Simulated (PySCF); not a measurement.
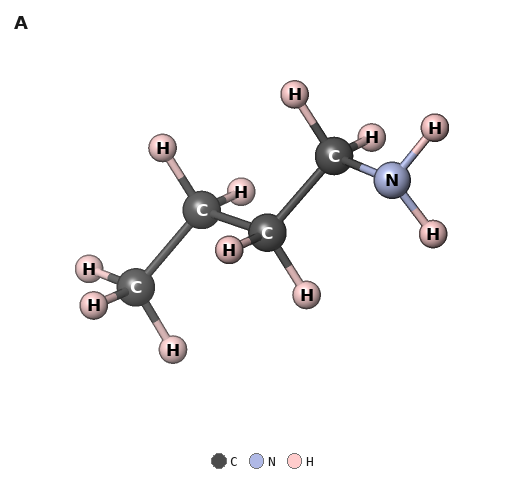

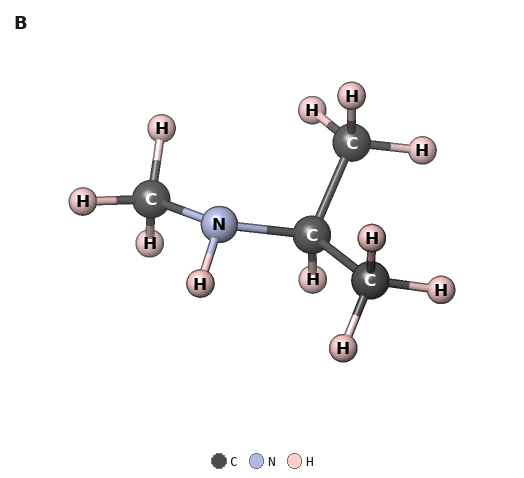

2 stationary structures of one formula. Geometries: PBE0-D3(BJ)/def2-SVP. Electronic energies: B97-D/pcSseg-1 (PySCF 2.14.0), without zero-point energy. No frequency run is at hand to confirm each as a minimum. Each is one conformer, not always the lowest.

> Which structure is the most stable?

A is lowest; B lies 3.5 kcal/mol above it. A is `CCCCN`, B is `CNC(C)C`.

Give E(B) − E(A) in kcal/mol at these levels too: mPW1PW91/pcSseg-1; B3LYP/pcSseg-1; PBE0-D3(BJ)/def2-SVP; OPBE/pcSseg-1; PBE/pcSseg-1; BP86/pcSseg-1; KT2/pcSseg-1; PBE0/pcSseg-1.

```
               level  E(B) − E(A) (kcal/mol)
   mPW1PW91/pcSseg-1                    +3.5
      B3LYP/pcSseg-1                    +3.2
PBE0-D3(BJ)/def2-SVP                    +2.9
       OPBE/pcSseg-1                    +4.7
        PBE/pcSseg-1                    +2.9
       BP86/pcSseg-1                    +3.1
        KT2/pcSseg-1                    +1.9
       PBE0/pcSseg-1                    +3.3
```

Cost: 18 timed runs behind this (inputs of 16 atoms) needed 23 to 95 s of wall time each (median 30 s), on one thread (processor not recorded). For example: B3LYP/pcSseg-1 NMR shielding (2 runs), 23 to 26 s each; PBE0-D3(BJ)/def2-SVP geometry optimisation (2 runs), 79 to 95 s each. This isn't a like-for-like benchmark.
